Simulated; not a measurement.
# Relaxation around S on the Si site in Si

S on the Si site in Si, a crystal with space group Fd3̄m: neutral, in a supercell of 64 atoms whose total spin moment was set to 2 μB. The atoms were relaxed with r²SCAN.

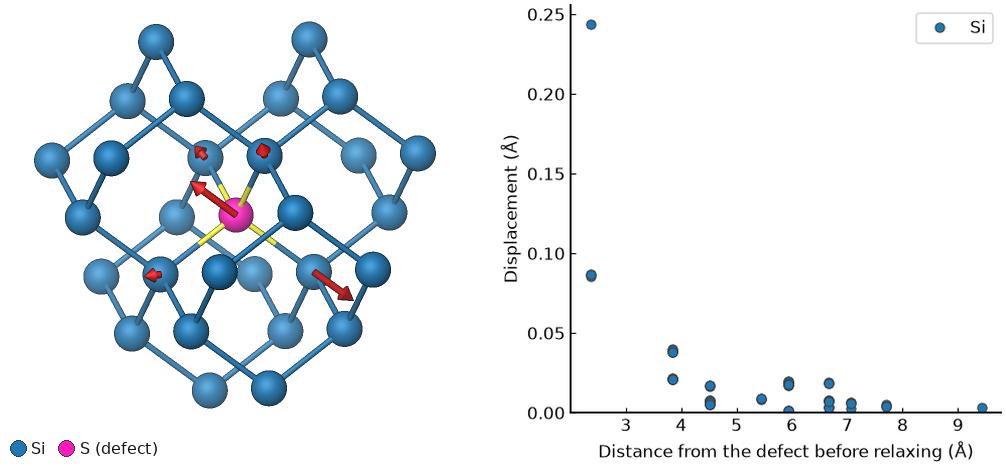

Left: the surroundings of the defect before relaxing, with arrows 5 times as long as the displacements. Right: how far each other atom moves.

The nearest neighbours of the S atom are four Si. Their distance from it grows from 2.36 to 2.48 Å on average. They don't all do so alike: afterwards they lie between 2.35 and 2.88 Å away. S itself leaves the site's centre by 0.28 Å. The largest displacement of another atom is 0.24 Å; beyond 5.4 Å, half the shortest distance between a defect and its periodic image, no atom moves by more than 0.02 Å.

Run time: 3.4 min on 4 threads of Arm Neoverse V1, shared host (relaxation of atoms, r2SCAN, spin-polarised, Si63S, 64 atoms, k-mesh 1×1×1, cutoff 500 eV).
